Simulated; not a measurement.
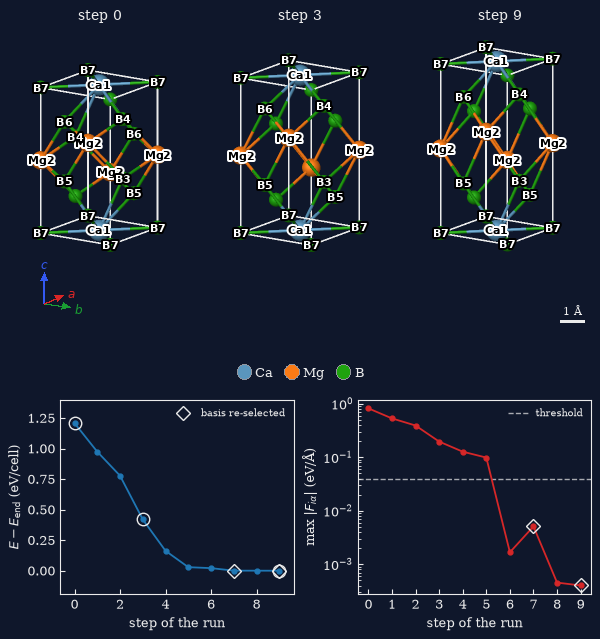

Frames of a relaxation of a crystal of CaMgB₅ (a generated structure, set up in P4/mmm) (coarse preliminary run), marked on the history of the run. Style: ball-and-stick. Shown: the cell of the calculation, from a free direction.

Theory: DFT PBE, scalar-relativistic, plane waves, PAW. Set-up: plane-wave cutoff 420 eV; k-point mesh 6 × 6 × 4; occupations gaussian; smearing width 0.1 eV; no spin polarisation; cell and atoms relaxed; force threshold 0.04 eV/Å; at most 70 steps.

Question: What happens along the run?

Answer: The largest moves relative to the cell, 0.37 Å, are those of B3, B4, B5 and B6. B4 goes along +c. Mg and Ca stay in place. The volume changes by +6.6 %, with a = b 3.505 → 3.358 Å (−4.2 %), c 6.266 → 7.278 Å (+16.2 %). Among the contacts that change: Mg2–B3 2.170 → 2.505 Å, Ca1–Ca1 3.505 → 3.358 Å, Ca1–B7 2.478 → 2.374 Å, Ca1–B3 2.551 → 2.447 Å. Among the angles between lasting bonds that change: Mg2–B4–Mg2 107.7° → 84.2°, Ca1–B4–Mg2 115.4° → 122.7°. The space group stays P4/mmm (No. 123). The energy falls by 1.208 eV per cell of the calculation in 7 accepted moves (9 points after the start). The largest force component goes from 0.82 to 0.0004 eV/Å. The pressure goes from 8.37 to −0.16 GPa. The SCF was repeated twice at an unchanged geometry on a basis and grid sized afresh for the cell, which shifted the energy by 20.5 meV per cell of the calculation at most. Energy changes below include the shifts from bases selected anew. From step 0 to 3: B atoms move most (0.28 Å), volume +9.8 %, energy −0.788 eV per cell of the calculation. From step 3 to 9: B atoms move most (0.07 Å), volume −2.9 %, energy −0.420 eV per cell of the calculation.

```
step  E − E(0), meV/atom  largest force component, eV/Å  pressure, GPa  volume, Å³/atom                      note
   0                0.00                         0.8180           8.37           10.997                          
   1              -33.43                         0.5312           3.31           11.414                          
   2              -61.48                         0.3910          -0.29           11.790                          
   3             -112.64                         0.1960          -2.78           12.071                          
   4             -149.34                         0.1270          -2.46           12.012                          
   5             -168.45                         0.0985          -0.63           11.755                          
   6             -169.59                         0.0017           0.00           11.669                          
   7             -172.52                         0.0051           0.25           11.669  same geometry, new basis
   8             -172.57                         0.0005          -0.16           11.724                          
   9             -172.61                         0.0004          -0.16           11.724  same geometry, new basis
```

Cost: the PBE cell relaxation behind this (7 atoms in its input) took 22 s on one thread of AMD EPYC 7R13 (Zen 3), with a peak memory of 0.42 GiB. The command was `dft run input.yaml --threads 1 --pin off --max-ram 2048MiB --backend cpu --events-out ev --progress --plain --runs-dir out`. The host was shared, so the time is rough. The program was a development build.
